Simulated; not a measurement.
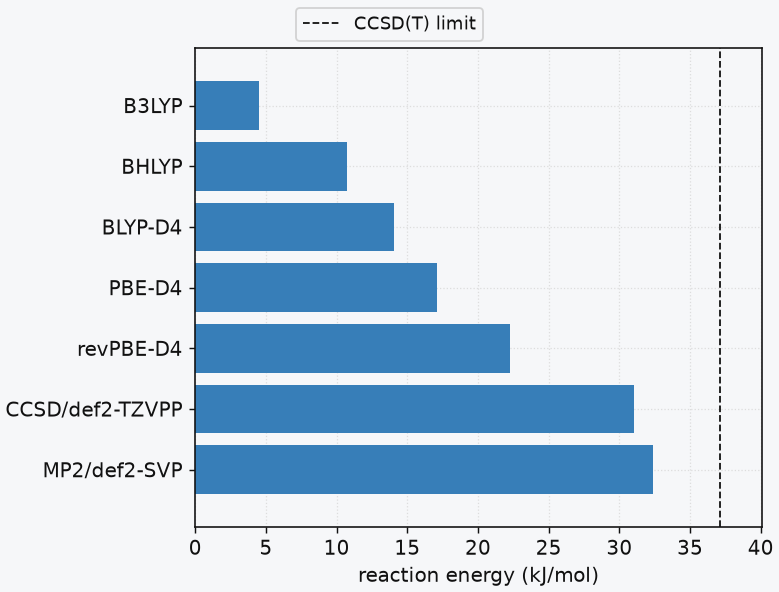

Electronic reaction energy of C₃H₃Cl₂F₃ (FC(F)(F)CC(Cl)Cl) + HF (F) → CHCl₂F (FC(Cl)Cl) + C₂H₃F₃ (CC(F)(F)F) (SMILES in brackets) at several levels (functionals in def2-TZVPP unless a basis is named), isolated molecules at PBE0-D4 triple-zeta geometries, minima by their frequencies, no zero-point or thermal terms. The line is frozen-core CCSD(T) at the basis limit (MP2 extrapolated from triple and quadruple zeta, plus CCSD(T) less MP2 in a smaller set). No dispersion term is added to B3LYP and BHLYP. The distance of CCSD/def2-TZVPP and MP2/def2-SVP to the limit includes basis error.

What do zero-point energy and temperature add?

Answer. Zero-point change 4.0 kJ/mol; at 298.15 K and 1 bar the CCSD(T) limit plus thermal terms gives an enthalpy of reaction of 37.2 and a free energy of 31.4 kJ/mol (harmonic PBE0-D4 modes, ideal gas).

Which level comes closest to the line (CCSD(T) limit), and which misses most?

Answer. Closest MP2/def2-SVP (32.4 kJ/mol), against 37.1 kJ/mol; farthest B3LYP (4.5 kJ/mol).

Caveats: one conformer of each flexible molecule.
